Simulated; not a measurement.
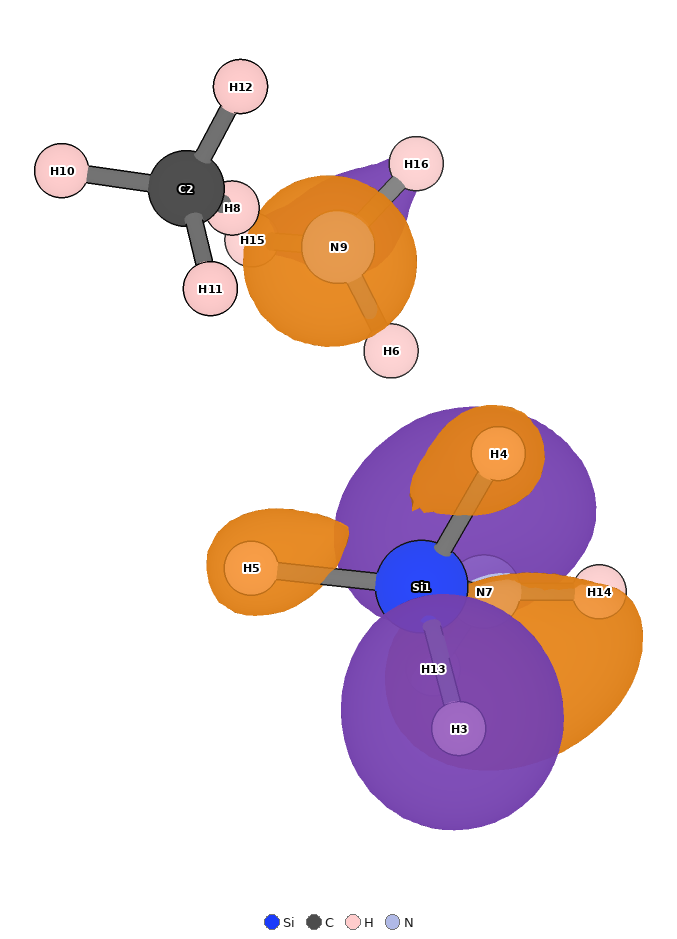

*H5NSi···CH4···NH3. The HOMO−1 at ±0.1 Å⁻³ᐟ² (orange and purple are the two phases), seen at an oblique angle.*

The product side of a reaction path; geometry: PBE0-D4/def2-TZVP.

All numbers below come from RKS PBE0-D4/def2-TZVPP.

```
atom    x (Å)    y (Å)    z (Å)
  Si  -1.4994   0.5088  -1.1077
   C   2.4860  -0.8971  -0.9319
   H  -2.3043   0.7695  -2.3390
   H  -0.3049   1.3858  -1.1512
   H  -1.1201  -0.9244  -1.1074
   H  -0.5717   0.2354   1.7143
   N  -2.3336   0.8313   0.3798
   H   1.8409  -0.6521  -0.0864
   N   0.3562  -0.0869   1.9782
   H   2.7808  -1.9458  -0.8794
   H   1.9531  -0.7220  -1.8672
   H   3.3797  -0.2724  -0.9073
   H  -3.1179   0.2389   0.6103
   H  -2.5702   1.7920   0.5807
   H   0.2416  -0.8985   2.5724
   H   0.7836   0.6373   2.5420
```

Question: What is the character of this orbital?

Answer: By Hirshfeld shares it lies mainly on N7 (about 50 %), Si1 (about 15 %), H3 (about 10 %) and N9 (about 10 %). Its energy is −7.73 eV.

The PBE0-D4/def2-TZVPP run behind this (16 atoms in its input) took 1.8 s on 8 threads of Arm Neoverse V2. Launch command: `dft run in.yaml --threads 8 --pin off --events-out ev --progress --plain --max-ram 19148MiB`. The host was shared, so the time is rough. The program was a development build.
